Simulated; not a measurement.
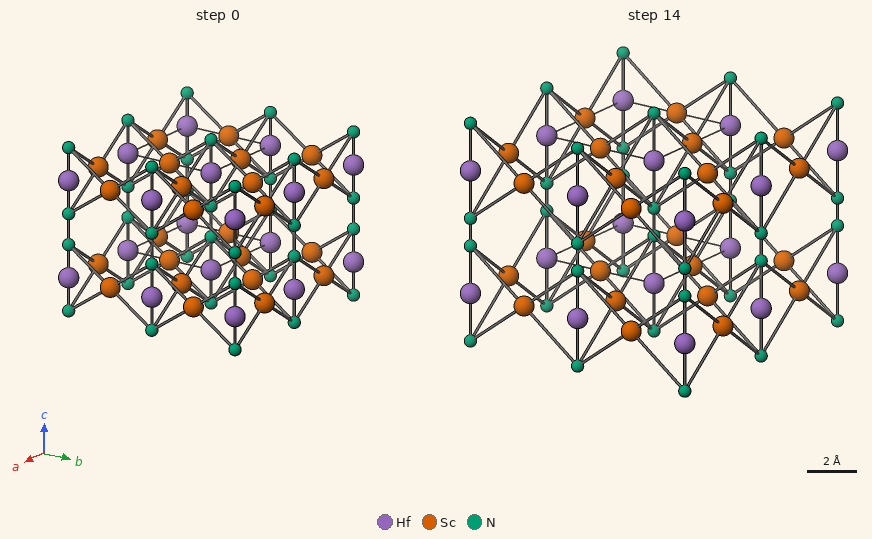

The structure of solid HfSc2N2 (a generated structure, set up in P4/mmm) (coarse preliminary run) before (left) and after (right) a relaxation, at one scale.

A ball-and-stick model of the cell of the calculation, repeated 2 × 2 × 1 with one cell outlined, seen from a free direction.

The calculation used DFT PBE, scalar-relativistic, plane waves, PAW.

The input:
```yaml
crystal:
  lattice:
    - [4.21582467, 0.0, 0.0]
    - [0.0, 4.21582467, 0.0]
    - [0.0, 0.0, 4.23999507]
  atoms:
    - { symbol: Hf, position: [0.0, 0.0, 0.0] }
    - { symbol: Sc, position: [0.5, 0.0, 0.0] }
    - { symbol: Sc, position: [0.0, 0.5, 0.0] }
    - { symbol: "N", position: [0.0, 0.0, 0.65921238] }
    - { symbol: "N", position: [0.0, 0.0, 0.34078762] }
basis:
  ecutwfc: 420
kpoints:
  mp_grid: { grid: [4, 4, 4] }
hamiltonian:
  xc: pbe
scf:
  occupations: { method: gaussian, width: 0.1 }
  lower_state_search: "off"
output:
  forces: true
  stress: true
  eigenvalues: true
relax:
  adjacent_minimum: "off"
  f_tol: 0.04
  max_steps: 70
  cell: { stress_tol: 0.4 }
```

Launched with:
```bash
dft run input.yaml --threads 1 --pin off --max-ram 2560MiB --backend cpu --events-out ev --progress --plain --runs-dir out
```

Question: Describe what moved and what it gained.

Answer: The energy falls by 23.515 eV per cell of the calculation in 12 accepted moves (14 points after the start). Largest force component: 27 eV/Å at the start, 0.00011 eV/Å at the end. The pressure goes from 130.81 to 0.15 GPa. At 2 points the geometry stayed and the basis and grid were re-selected for the new cell (energy shift of 1.069 eV per cell of the calculation at most each time). The largest moves relative to the cell, 0.25 Å, are those of N4 and N5. N5 goes along +c. Sc and Hf stay in place. The volume changes by +109.8 %, with a = b 4.216 → 5.432 Å (+28.8 %), c 4.240 → 5.358 Å (+26.4 %). Near-neighbour distances that change, for instance: Sc2–N4 2.556 → 3.419 Å, Sc2–Sc3 2.981 → 3.841 Å, Hf1–N4 1.445 → 2.076 Å, Hf1–Sc2 2.108 → 2.716 Å. The space group stays P4/mmm (No. 123). Cost: 65 s on 1 thread of Arm Neoverse V2, with other jobs on the host, peak memory 0.45 GiB.

Limits of the set-up: the k-point mesh may be coarse for a cell with partly filled bands.
